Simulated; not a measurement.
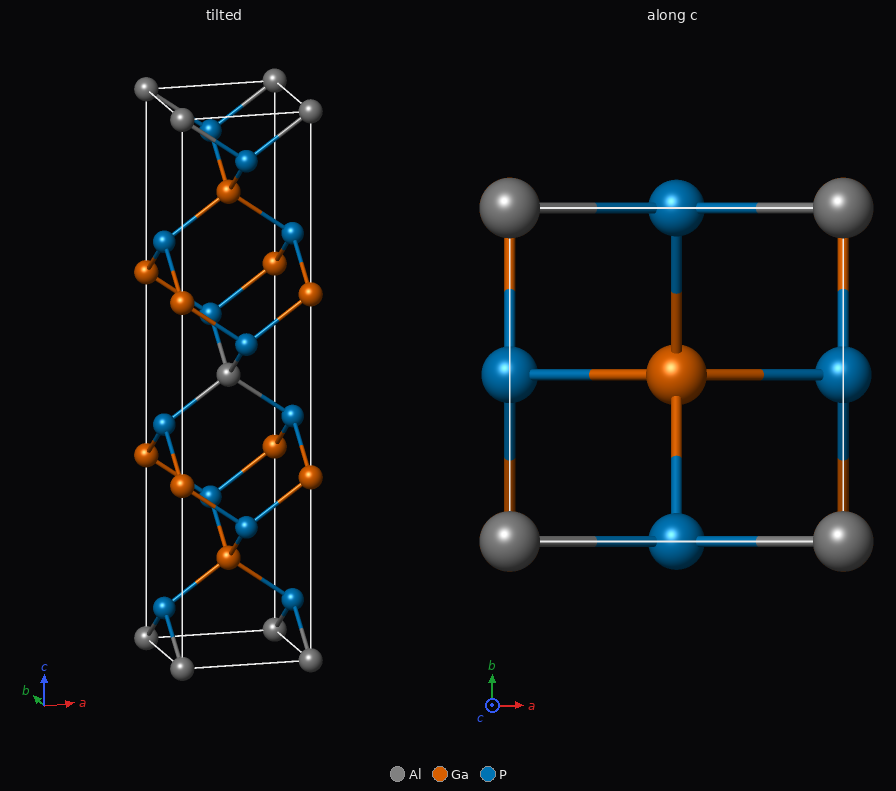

The image is a ball-and-stick drawing of a crystal, viewed slightly off an axis and along the c axis. The box is the conventional unit cell; atoms on or close to its faces, edges and corners are drawn wherever they repeat.

AlGa2P3, space group I-4m2 (No. 119), a = 3.89 Å, b = 3.89 Å, c = 16.52 Å, α = 90.00°, β = 90.00°, γ = 90.00°.

Method used: unnamed code, DFT r2SCAN, scalar-relativistic, plane waves, PAW. It ran with a basis cut at 500 eV, k-points about 0.23 Å⁻¹ apart, Gaussian smearing of 0.02 eV, no spin polarisation.

> What is the band gap, if any?

A semiconductor at this level, with a gap of 1.95 eV on the k-mesh (the true edges may lie between mesh points, so the gap can be somewhat smaller).

The structure comes from a structure type filled with these elements by a generator (whether the compound takes this form wasn't checked). Earlier steps of the study may have refined or changed the cell and positions. It was run through an electronic-structure code as a DFT input.

The run behind this (6 atoms in its input, 3 SCF iterations) took 31 s of wall time on one thread of AMD EPYC 9R45 (Zen 5), with a peak memory of 0.88 GiB. The host was shared with other jobs. The program was a development build.
